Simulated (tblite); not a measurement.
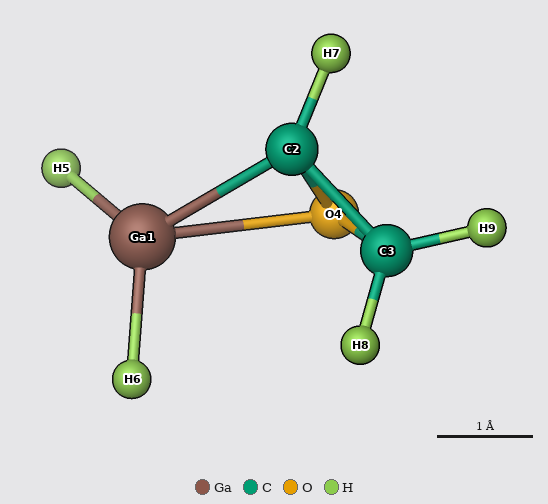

Fig. 1: The input geometry (ball-and-stick view, seen at a tilt; atoms are numbered from 1 in the order of the input). Sticks mark near contacts. Bond lengths as drawn: C–C 1.46 Å, C–Ga 1.98 Å, C–H 1.09 Å, C–O 1.40 to 1.49 Å, Ga–H 1.55 Å and Ga–O 2.09 Å.

## C₂H₅GaO: geometry relaxation

C₂H₅GaO, computed with GFN2-xTB, R-SCC (tblite 0.8.0).

The geometry comes from this level: GFN2-xTB.

**The program's output**
```
Step     Time          Energy          fmax
BFGS:    0 17:29:47     -327.364359        0.010756
BFGS:    1 17:29:47     -327.364361        0.005199
converged: True after 1 steps
Potential energy: -31585.859368 kJ/mol
Dipole: 1.6865 D
Ga1 +0.0998
C2 -0.0192
C3 +0.0797
O4 -0.2549
H5 -0.0341
H6 -0.0487
H7 +0.0543
H8 +0.0650
H9 +0.0580
Final positions (angstrom):
Ga    -0.695532     1.081583    -0.776632
C      0.896281     0.163115    -0.032649
C      0.276869    -0.787712     0.886740
O     -0.072324    -0.885803    -0.467685
H     -0.778300     1.349994    -2.296072
H     -1.861459     1.258324     0.229263
H      1.906053    -0.100592    -0.350860
H     -0.516679    -0.442744     1.552025
H      0.845081    -1.636154     1.255871
largest displacement 0.0002 angstrom
```

**Trajectory as extended XYZ (Å, eV, eV/Å), 2 frames, from step=0 to step=1**
```
9
Properties=species:S:1:pos:R:3:forces:R:3 step=0 energy=-327.36436
Ga   -0.6955    1.0815   -0.7766   -0.0015   0.0058  -0.0023
C     0.8962    0.1630   -0.0327    0.0050   0.0060   0.0036
C     0.2769   -0.7877    0.8867   -0.0050   0.0013   0.0042
O    -0.0723   -0.8857   -0.4677   -0.0031  -0.0100  -0.0025
H    -0.7783    1.3500   -2.2961    0.0000   0.0003  -0.0002
H    -1.8615    1.2583    0.2293   -0.0006   0.0003   0.0002
H     1.9061   -0.1006   -0.3508    0.0002  -0.0008  -0.0014
H    -0.5167   -0.4427    1.5521    0.0029  -0.0017  -0.0024
H     0.8450   -1.6361    1.2559    0.0022  -0.0010   0.0008
9
Properties=species:S:1:pos:R:3:forces:R:3 step=1 energy=-327.36436
Ga   -0.6955    1.0816   -0.7766   -0.0008   0.0041  -0.0016
C     0.8963    0.1631   -0.0326   -0.0005   0.0008   0.0036
C     0.2769   -0.7877    0.8867    0.0008  -0.0003  -0.0025
O    -0.0723   -0.8858   -0.4677   -0.0002  -0.0049   0.0017
H    -0.7783    1.3500   -2.2961   -0.0001   0.0005  -0.0006
H    -1.8615    1.2583    0.2293   -0.0006   0.0004   0.0002
H     1.9061   -0.1006   -0.3509    0.0005  -0.0008  -0.0011
H    -0.5167   -0.4427    1.5520   -0.0003  -0.0004  -0.0001
H     0.8451   -1.6361    1.2559    0.0010   0.0006   0.0006
```

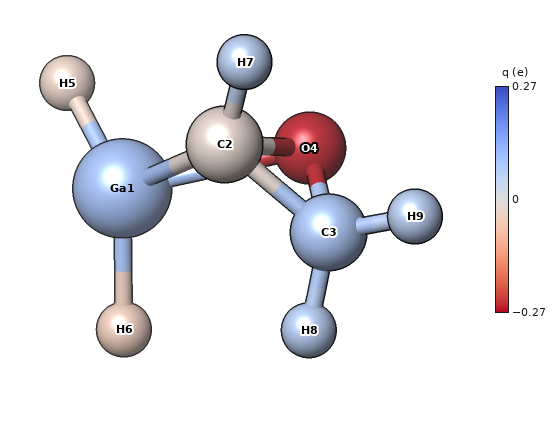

Fig. 2: Mulliken charges, as the colour of each atom (ball-and-stick view, seen at a tilt; atoms are numbered from 1 in the order of the input). By element: Ga +0.10, C −0.02 to +0.08, O −0.25 and H −0.05 to +0.06 e.

This output came from the following input.

**Input (xtb_job.py)**
```python
# GFN2-xTB geometry optimisation with ASE
import json
import numpy as np
from ase import Atoms
from tblite.ase import TBLite
from ase.units import kJ, mol as mol_
from ase.units import Debye
from ase.optimize import BFGS

molecule = Atoms(
    symbols=["Ga", "C", "C", "O", "H", "H", "H", "H", "H"],
    positions=[
        [-0.695510, 1.081500, -0.776600],
        [0.896210, 0.163030, -0.032700],
        [0.276940, -0.787730, 0.886680],
        [-0.072280, -0.885660, -0.467650],
        [-0.778300, 1.349990, -2.296070],
        [-1.861450, 1.258320, 0.229260],
        [1.906050, -0.100580, -0.350840],
        [-0.516720, -0.442720, 1.552060],
        [0.845050, -1.636140, 1.255860],
    ],
)
start = molecule.get_positions()

molecule.calc = TBLite(method="GFN2-xTB", verbosity=0)
opt = BFGS(molecule, trajectory="opt.traj", logfile="-")
done = opt.run(fmax=0.01, steps=200)
print("converged:", done, "after", opt.nsteps, "steps")
print(f"Potential energy: {molecule.get_potential_energy() / (kJ / mol_):.6f} kJ/mol")
print(f"Dipole: {np.linalg.norm(molecule.get_dipole_moment()) / Debye:.4f} D")
for a, q in zip(molecule, molecule.get_charges()):
    print(f"{a.symbol}{a.index + 1} {q:+.4f}")
print("Final positions (angstrom):")
for a in molecule:
    print(f"{a.symbol:<2} {a.x:12.6f} {a.y:12.6f} {a.z:12.6f}")
print(f"largest displacement {np.linalg.norm(molecule.positions - start, axis=1).max():.4f} angstrom")
json.dump(dict(energy=molecule.get_potential_energy(), forces=molecule.get_forces().tolist(), dipole=molecule.get_dipole_moment().tolist(), charges=molecule.get_charges().tolist(),
               symbols=molecule.get_chemical_symbols(), start=start.tolist(), final=molecule.positions.tolist(), success=bool(done)), open("results.json", "w"))
```

Launched with:
```bash
python xtb_job.py
```

**Summary**

| quantity | value |
| --- | --- |
| outcome | converged |
| total energy | −12.030418 hartree |
| largest force | 0.005 eV/Å |
| dipole moment | 1.69 D |
| hardware | 1 thread of Intel Xeon @ 2.50GHz (Skylake/Cascade Lake), 160 GiB of memory available, shared host |
| wall time | 1.1 s |
| peak memory | 0.11 GiB |
